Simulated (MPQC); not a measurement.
**One shape, several levels: CH2AlN (SMILES N#[C][AlH2])**

We compute a comparison of 5 runs (HF/STO-3G, HF/3-21G, HF/def2-SVP, B3LYP/6-31G*, PBE0/def2-SVP) of CH2AlN. 

The calculation is run with MPQC 2.3.1.

5 further runs of the same task are left out: 2 that didn't finish, 3 set aside as unsound or not needed.

## (1) The system as given

The species is CH2AlN (5 atoms), meant as a singlet with charge 0. SMILES: `N#[C][AlH2]`. Geometry: relaxed at PBE0-D4/def2-TZVP.

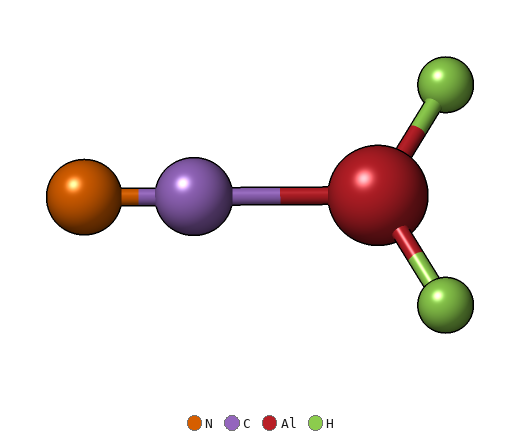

The structure, seen from a chosen angle (nitrogen orange, carbon purple, aluminium red, hydrogen green).

## (2) Energy and gradient at HF/STO-3G (run 1)

The input, mol.in:

```
% emacs should use -*- KeyVal -*- mode
molecule<Molecule>: (
   symmetry = c1
   unit = bohr
   { atoms geometry } = {
      N  [ 2.61216842 -2.54357136 2.63465616 ]
      C  [ 1.34964240 -1.31902883 1.34510706 ]
      Al [ -0.76949648 0.73699319 -0.82127497 ]
      H  [ -3.07968667 -0.61019257 -2.11687120 ]
      H  [ -0.01833034 3.59652676 -1.11985170 ]
   }
)
basis<GaussianBasisSet>: (
   name = "STO-3G"
   molecule = $:molecule
   basisdir = "."
   puream = yes
)
mpqc: (
   checkpoint = no
   savestate = no
   restart = no
   do_energy = yes
   do_gradient = yes
   optimize = no
   mole<CLHF>: (
      molecule = $:molecule
      basis = $:basis
      total_charge = 0
      memory = 1000000000
      print_evals = yes
      print_npa = yes
      maxiter = 120
      value_accuracy = 1e-08
      guess_wavefunction<ExtendedHuckelWfn>: (
         molecule = $:molecule
         total_charge = 0
         multiplicity = 1
         basis<GaussianBasisSet>: (
            name = "STO-3G"
            molecule = $:molecule
         )
      )
   )
)
```

The basis set STO-3G is read from a file made from the Basis Set Exchange's data (not shown).

Started as:

```bash
$ mpqc -o mol.out mol.in
```

What it wrote:

```text
MPQC: Massively Parallel Quantum Chemistry
[...]
  CLSCF::init: total charge = 0
[...]
  nbasis = 21
[...]
  iter     1 energy = -263.9727159256 delta = 4.44891e-01
[...]
  LUMO is    15   A =   0.256569
  total scf energy = -331.3157537428
[...]
Value of the MolecularEnergy: -331.3157537428
  Gradient of the MolecularEnergy:
      1   -0.0029865975
      2    0.0029033339
      3   -0.0030654683
      4    0.0171359952
      5   -0.0166423320
      6    0.0175393190
      7    0.0094579574
      8   -0.0091552102
      9    0.0096692950
     10   -0.0351200260
     11   -0.0205960201
     12   -0.0196642388
[...]
      symmetry = c1
[...]
```

Run time: 0.22 s. Hardware: 1 thread of Arm Neoverse V1, shared host.

## (3) Energy and forces at HF/3-21G (run 2)

The input, mol.in:

```
molecule<Molecule>: (
   symmetry = c1
   unit = angstrom
   { atoms geometry } = {
      N  [ 1.382300 -1.346000 1.394200 ]
      C  [ 0.714200 -0.698000 0.711800 ]
      Al [ -0.407200 0.390000 -0.434600 ]
      H  [ -1.629700 -0.322900 -1.120200 ]
      H  [ -0.009700 1.903200 -0.592600 ]
   }
)
basis<GaussianBasisSet>: (
   name = "3-21G"
   molecule = $:molecule
   basisdir = "."
   puream = yes
)
mpqc: (
   checkpoint = no
   savestate = no
   restart = no
   do_energy = yes
   do_gradient = yes
   optimize = no
   mole<CLHF>: (
      molecule = $:molecule
      basis = $:basis
      total_charge = 0
      memory = 1000000000
      print_evals = yes
      print_npa = yes
      maxiter = 120
      value_accuracy = 1e-08
      guess_wavefunction<CLHF>: (
         molecule = $:molecule
         total_charge = 0
         memory = 1000000000
         value_accuracy = 1e-3
         basis<GaussianBasisSet>: (
            name = "STO-3G"
            molecule = $:molecule
         )
      )
   )
)
```

The basis set 3-21G is read from a file made from the Basis Set Exchange's data (not shown).

Started as:

```bash
$ mpqc mol.in > mol.out
```

What it wrote:

```text
MPQC: Massively Parallel Quantum Chemistry
[...]
      CLSCF::init: total charge = 0
[...]
      nbasis = 21
[...]
      iter     1 energy = -330.8301876404 delta = 4.31740e-01
[...]
  LUMO is    15   A =   0.011163
  total scf energy = -333.5382795717
[...]
Value of the MolecularEnergy: -333.5382795717
  Gradient of the MolecularEnergy:
      1    0.0129213222
      2   -0.0125259474
      3    0.0131812834
      4   -0.0166080699
      5    0.0160939063
      6   -0.0169405911
      7    0.0011848659
      8   -0.0011364235
      9    0.0012044453
     10    0.0032560615
     11    0.0015372199
     12    0.0019311465
[...]
      symmetry = c1
[...]
```

Run time: 0.68 s. Hardware: 1 thread of Arm Neoverse V1, shared host.

## (4) Energy and gradient at HF/def2-SVP (run 3)

The input, run.in:

```
molecule<Molecule>: (
   symmetry = c1
   unit = bohr
   { atoms geometry } = {
      N  [ 2.61216842    -2.54357136     2.63465616 ]
      C  [ 1.34964240    -1.31902883     1.34510706 ]
      Al [ -0.76949648     0.73699319    -0.82127497 ]
      H  [ -3.07968667    -0.61019257    -2.11687120 ]
      H  [ -0.01833034     3.59652676    -1.11985170 ]
   }
)
basis<GaussianBasisSet>: (
   name = "def2-SVP"
   molecule = $:molecule
   basisdir = "."
   puream = yes
)
mpqc: (
   checkpoint = no
   savestate = no
   restart = no
   do_energy = yes
   do_gradient = yes
   optimize = no
   mole<CLHF>: (
      molecule = $:molecule
      basis = $:basis
      total_charge = 0
      memory = 1000000000
      print_evals = yes
      print_npa = yes
      maxiter = 120
      value_accuracy = 1e-08
      guess_wavefunction<CLHF>: (
         molecule = $:molecule
         total_charge = 0
         memory = 1000000000
         value_accuracy = 1e-3
         basis<GaussianBasisSet>: (
            name = "3-21G"
            molecule = $:molecule
         )
      )
   )
)
```

The basis set def2-SVP is read from a file made from the Basis Set Exchange's data (not shown).

Started as:

```bash
$ mpqc -o run.out run.in
```

What it wrote:

```text
MPQC: Massively Parallel Quantum Chemistry
[...]
      CLSCF::init: total charge = 0
[...]
      nbasis = 35
[...]
      iter     1 energy = -332.6495129264 delta = 2.26135e-01
[...]
  LUMO is    15   A =   0.012007
  total scf energy = -335.2424201574
[...]
Value of the MolecularEnergy: -335.2424201574
  Gradient of the MolecularEnergy:
      1    0.0236063746
      2   -0.0228920217
      3    0.0241027786
      4   -0.0277472801
      5    0.0269014735
      6   -0.0283309844
      7    0.0047280244
      8   -0.0045745503
      9    0.0048325315
     10   -0.0015425829
     11   -0.0014365577
     12   -0.0007081176
[...]
      symmetry = c1
[...]
```

Run time: 3.3 s. Hardware: 1 thread of Arm Neoverse V1, shared host; peak memory 0.15 GiB.

Run 4 isn't shown in full; the table further down has it.

## (5) Energy and gradient at PBE0/def2-SVP (run 5)

The input, mol.in:

```
molecule<Molecule>: (
    symmetry = c1
    unit = angstrom
    { atoms geometry } = {
        N  [ 1.382300    -1.346000     1.394200 ]
        C  [ 0.714200    -0.698000     0.711800 ]
        Al [ -0.407200     0.390000    -0.434600 ]
        H  [ -1.629700    -0.322900    -1.120200 ]
        H  [ -0.009700     1.903200    -0.592600 ]
    }
)
basis<GaussianBasisSet>: (
    name = "def2-SVP"
    molecule = $:molecule
    basisdir = "."
    puream = yes
)
mpqc: (
    checkpoint = no
    savestate = no
    restart = no
    do_energy = yes
    do_gradient = yes
    optimize = no
    mole<CLKS>: (
        molecule = $:molecule
        basis = $:basis
        total_charge = 0
        memory = 1000000000
        print_evals = yes
        print_npa = yes
        maxiter = 120
        value_accuracy = 1e-08
        functional<SumDenFunctional>: (
            a0 = 0.25
            coefs = [ 0.75 1 ]
            funcs: [ <PBEXFunctional>: () <PBECFunctional>: () ]
        )
        integrator<RadialAngularIntegrator>: ( grid = xfine )
        guess_wavefunction<ExtendedHuckelWfn>: (
            molecule = $:molecule
            total_charge = 0
            multiplicity = 1
            basis<GaussianBasisSet>: (
                name = "STO-3G"
                molecule = $:molecule
            )
        )
    )
)
```

The basis set def2-SVP is read from a file made from the Basis Set Exchange's data (not shown).

Started as:

```bash
$ mpqc -o mol.out mol.in
```

What it wrote:

```text
MPQC: Massively Parallel Quantum Chemistry
[...]
  CLSCF::init: total charge = 0
[...]
  nbasis = 56
[...]
  Integrated electron density error = 0.002532504314
  iter     1 energy = -267.7769722396 delta = 1.37494e-01
  Integrated electron density error = 0.000433980006
  iter     2 energy = -306.4748430907 delta = 4.59539e-01
[...]
  Integrated electron density error = -0.000000899429
  iter    18 energy = -336.0823082229 delta = 4.65240e-07
  Integrated electron density error = -0.000000899419
  iter    19 energy = -336.0823082229 delta = 1.08428e-07
  Integrated electron density error = -0.000000899418
  iter    20 energy = -336.0823082229 delta = 1.97901e-08
[...]
  LUMO is    15   A =  -0.091955
  total scf energy = -336.0823082229
[...]
  Integrated electron density error = -0.000000906429
  Total Gradient:
[...]
Value of the MolecularEnergy: -336.0823082229
  Gradient of the MolecularEnergy:
      1   -0.0117251849
      2    0.0113781357
      3   -0.0119828424
      4    0.0102457873
      5   -0.0099560006
      6    0.0104706372
      7    0.0005774809
      8   -0.0005427232
      9    0.0005928024
     10    0.0010399044
     11    0.0003673027
     12    0.0006522600
[...]
        symmetry = c1
[...]
```

Run time: 23 s. Hardware: 1 thread of Arm Neoverse V1, shared host; peak memory 0.22 GiB.

## (6) Overview of the runs

```
run                               level   starting guess  integration grid  energy (Eh)  HOMO energy (eV)  LUMO energy (eV)  HOMO–LUMO gap (eV)  wall time
  1                           HF/STO-3G    huckel STO-3G                 –  -331.315754             -9.85              6.98               16.83     0.22 s
  2                            HF/3-21G           STO-3G                 –  -333.538280            -12.18              0.30               12.48     0.68 s
  3                         HF/def2-SVP            3-21G                 –  -335.242420            -12.35              0.33               12.67      3.3 s
  4  B3LYP/6-31G* (spherical functions)  MINI (Huzinaga)             xfine  -336.467685             -8.90             -2.67                6.23       17 s
  5                       PBE0/def2-SVP    huckel STO-3G             xfine  -336.082308             -9.17             -2.50                6.67       23 s
```

## (7) Outcome

| quantity | value |
| --- | --- |
| run 5: total energy | -336.08231 Eh |
| run 5: HOMO energy | -9.17 eV |
| run 5: LUMO energy | -2.50 eV |
| run 5: HOMO–LUMO gap | 6.67 eV |
| run 5: largest force on an atom | 1.042 eV/Å |

**Reading.** The HOMO–LUMO gap runs from 6.23 eV (B3LYP/6-31G*) to 16.83 eV (HF/STO-3G). The two ends differ in method and basis. Totals of different functionals can't be ranked against each other. In run 1 the basis is minimal, so the values are rough. All runs together took 44 s, the longest 23 s.
